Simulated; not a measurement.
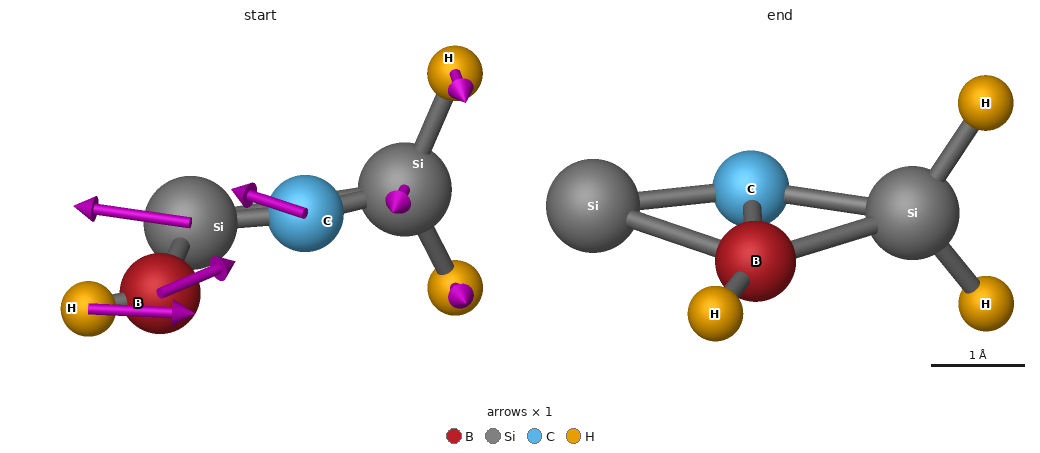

The structure of CH$_{3}$BSi$_{2}$ before (left) and after (right) a relaxation, at one scale. The purple arrows give the displacements, at their true length.

The picture is a ball-and-stick view, seen at a tilt.



Theory: RKS PBE-D4/def2-SVP. Set-up: force threshold 0.03 eV/Å; at most 250 steps.

> Summarise the run.

The energy falls by 685.3 kcal/mol in 23 geometry steps. The largest force component goes from 52 to 0.015 eV/Å. The largest move after the best rigid fit is that of a Si atom, 1.32 Å. By element the largest moves are Si 1.32 Å, H 1.16 Å, B 1.07 Å, C 0.96 Å. Some distances before and after: B–Si 3.461 → 1.987 Å, Si–Si 2.422 → 3.459 Å, B–C 2.327 → 1.557 Å, C–Si 1.193 → 1.825 Å. New bonds form: B–C (2.33 → 1.56 Å). Bond angles that change, for instance: B–Si–C 111.2° → 46.1°, Si–B–H 125.6° → 103.3°, H–Si–H 133.6° → 113.6°. The run took 52 s on 2 threads of Arm Neoverse N1, on a shared host.
